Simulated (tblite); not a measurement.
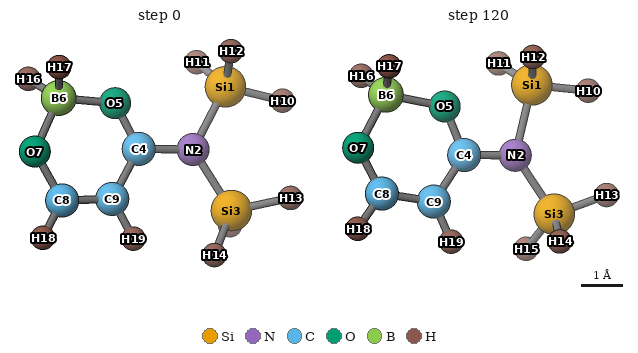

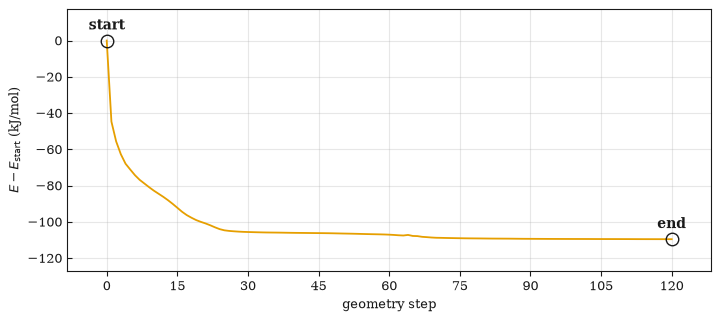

First and last geometry of a relaxation of C₃H₁₀BNO₂Si₂, with the history of the run. Style: ball-and-stick. Shown at a tilt.

Method: GFN2-xTB geometry optimisation, gas phase (tblite). 

What do the curves and the structures tell?

Answer. It converged. Over 120 geometry steps the energy falls by 109.6 kJ/mol. The largest move after the best rigid fit is that of H15, 0.91 Å. By element the largest moves are H 0.91 Å, Si 0.41 Å, O 0.28 Å, B 0.25 Å, C 0.22 Å, N 0.16 Å. Near-neighbour distances that change, for instance: Si1–O5 2.965 → 2.341 Å, Si1–C4 2.813 → 2.491 Å, O7–C8 1.377 → 1.271 Å, N2–C4 1.434 → 1.330 Å. Among the angles between lasting bonds that change: Si1–N2–C4 120.3° → 105.0°, Si1–N2–Si3 117.2° → 130.7°, H16–B6–H17 105.7° → 115.3°. Among other motions, torsion angles change about N2–Si3 by about 40°.

```tsv
step	E − E(0), kJ/mol
0	0.00
1	-44.74
2	-55.63
3	-62.73
4	-67.96
5	-71.17
6	-74.29
7	-76.86
8	-78.87
9	-80.90
10	-82.80
16	-94.46
22	-101.92
27	-105.24
33	-105.84
39	-106.06
45	-106.23
51	-106.50
56	-106.81
62	-107.43
68	-108.46
74	-109.01
79	-109.17
85	-109.29
91	-109.40
97	-109.46
103	-109.49
108	-109.52
114	-109.56
120	-109.59
```

The GFN2-xTB geometry optimisation behind this (19 atoms in its input) took 1.1 s of wall time on one thread of Arm Neoverse V1, with a peak memory of 0.18 GiB. The host was shared, so the time is rough.
